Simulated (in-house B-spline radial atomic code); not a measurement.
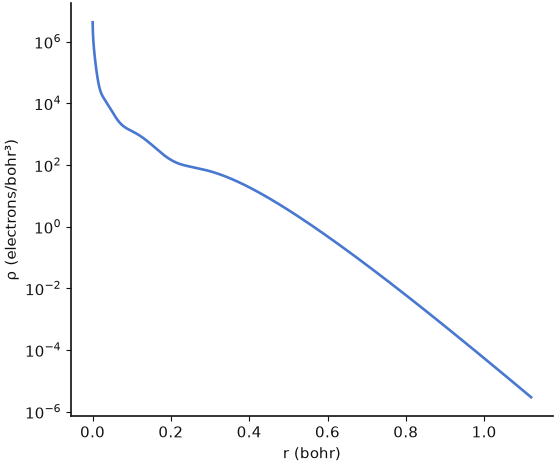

U⁴⁹⁺ (Z = 92, 43 electrons) in the configuration [Kr] 4d7 (4d3/2: 4, 4d5/2: 3). Computed with an in-house B-spline radial code: Dirac-Hartree-Fock, average of configuration, Fermi nucleus, basis-set limit.

The plot shows the electron density ρ(r) on a logarithmic scale.

> What does the plot show?

The density falls from 4.3×10⁶ electrons/bohr³ at the inner end (r = 0.00022 bohr) to 0.001 at r = 0.878 bohr, a common measure of the size of an atom or ion. The steps in the slope mark the shells; the radial density has its minima at 0.018, 0.075 and 0.23 bohr.

Timing: the calculation behind this took 0.4 s of wall time on one thread (processor not recorded).
